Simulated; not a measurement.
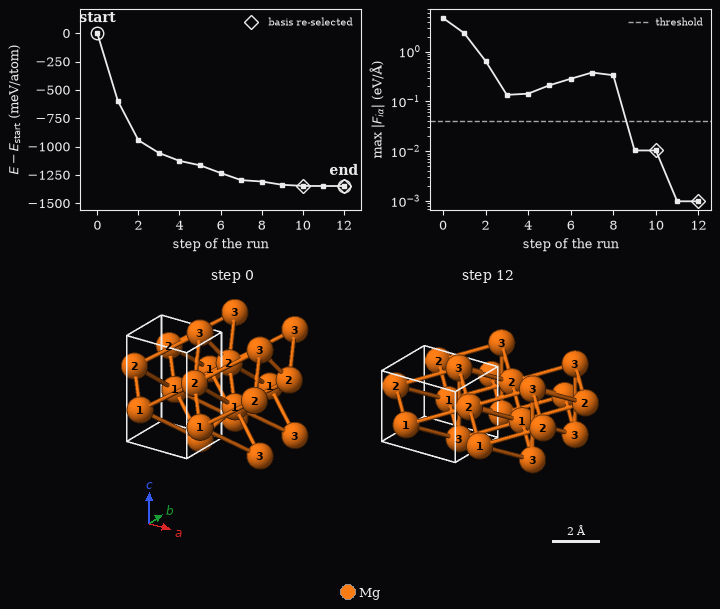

First and last geometry of a relaxation of crystalline Mg (built on the trigonal selenium_152 type) (coarse preliminary run), with the history of the run. Style: ball-and-stick. Shown: the cell of the calculation, repeated 2 × 2 × 1 with one cell outlined, slightly off an axis.

Case: trigonal selenium type (P3_121, No. 152).

Method: DFT PBE, scalar-relativistic, plane waves, PAW.

The input:
```yaml
crystal:
  lattice:
    - [4.1166553909, 0.0, 0.0]
    - [-2.0583276955, 3.5651281472, 0.0]
    - [0.0, 0.0, 4.6704833455]
  atoms:
    - { symbol: Mg, position: [0.2254, 0.0, 0.3333333333] }
    - { symbol: Mg, position: [0.0, 0.2254, 0.6666666667] }
    - { symbol: Mg, position: [0.7746, 0.7746, 0.0] }
basis:
  ecutwfc: 420
kpoints:
  mp_grid: { grid: [6, 6, 4] }
hamiltonian:
  xc: pbe
scf:
  occupations: { method: gaussian, width: 0.1 }
  lower_state_search: "off"
output:
  forces: true
  stress: true
  eigenvalues: true
relax:
  adjacent_minimum: "off"
  f_tol: 0.04
  max_steps: 70
  cell: { stress_tol: 0.4 }
```

Q: Read the history and describe the run.

A: It converged. The largest moves relative to the cell, 0.54 Å, are those of Mg1, Mg2 and Mg3. Mg1 goes along +a. The drawn cell changes as follows: a = b 4.117 → 5.041 Å (+22.5 %), c 4.670 → 3.120 Å (−33.2 %); the volume changes by +0.2 %. Among the contacts that change: Mg1–Mg1 4.670 → 3.120 Å, Mg1–Mg2 2.238 → 3.091 Å, Mg1–Mg2 (another image) 3.239 → 3.091 Å. Bond angles that change, for instance: Mg2–Mg1–Mg3 103.1° → 70.7°, Mg2–Mg1–Mg2 78.9° → 109.3°, Mg2–Mg1–Mg3 99.0° → 70.7°. The space group (tolerance 0.01 Å) goes from P3_121 (No. 152) to R-3m (No. 166). After 10 accepted moves (12 points after the start) the energy has fallen by 1348 meV per atom. The largest force component goes from 4.7 to 0.00099 eV/Å. The pressure goes from 15.83 to 0.06 GPa. The SCF was repeated twice at an unchanged geometry on a basis and grid sized afresh for the cell, which shifted the energy by 9.9 meV per atom at most.

```json
{"step": "0", "E − E(0), meV/atom": "0.00", "largest force component, eV/Å": "4.7368", "pressure, GPa": "15.83", "volume, Å³/atom": "22.849", "note": ""}
{"step": "1", "E − E(0), meV/atom": "-597.20", "largest force component, eV/Å": "2.3413", "pressure, GPa": "11.43", "volume, Å³/atom": "21.743", "note": ""}
{"step": "2", "E − E(0), meV/atom": "-943.94", "largest force component, eV/Å": "0.6500", "pressure, GPa": "5.70", "volume, Å³/atom": "22.877", "note": ""}
{"step": "3", "E − E(0), meV/atom": "-1056.08", "largest force component, eV/Å": "0.1355", "pressure, GPa": "2.53", "volume, Å³/atom": "24.110", "note": ""}
{"step": "4", "E − E(0), meV/atom": "-1126.06", "largest force component, eV/Å": "0.1431", "pressure, GPa": "0.38", "volume, Å³/atom": "24.847", "note": ""}
{"step": "5", "E − E(0), meV/atom": "-1164.99", "largest force component, eV/Å": "0.2109", "pressure, GPa": "-0.29", "volume, Å³/atom": "24.603", "note": ""}
{"step": "6", "E − E(0), meV/atom": "-1232.67", "largest force component, eV/Å": "0.2847", "pressure, GPa": "-1.04", "volume, Å³/atom": "24.166", "note": ""}
{"step": "7", "E − E(0), meV/atom": "-1295.85", "largest force component, eV/Å": "0.3797", "pressure, GPa": "-1.78", "volume, Å³/atom": "24.007", "note": ""}
{"step": "8", "E − E(0), meV/atom": "-1307.95", "largest force component, eV/Å": "0.3357", "pressure, GPa": "-1.81", "volume, Å³/atom": "23.829", "note": ""}
{"step": "9", "E − E(0), meV/atom": "-1336.88", "largest force component, eV/Å": "0.0104", "pressure, GPa": "-0.06", "volume, Å³/atom": "22.553", "note": ""}
{"step": "10", "E − E(0), meV/atom": "-1346.77", "largest force component, eV/Å": "0.0104", "pressure, GPa": "0.61", "volume, Å³/atom": "22.553", "note": "same geometry, new basis"}
{"step": "11", "E − E(0), meV/atom": "-1347.75", "largest force component, eV/Å": "0.0010", "pressure, GPa": "0.06", "volume, Å³/atom": "22.890", "note": ""}
{"step": "12", "E − E(0), meV/atom": "-1347.76", "largest force component, eV/Å": "0.0010", "pressure, GPa": "0.06", "volume, Å³/atom": "22.890", "note": "same geometry, new basis"}
```

Cost: the PBE cell relaxation behind this (3 atoms in its input) took 31 s of wall time on one thread (processor not recorded). The program was a development build.
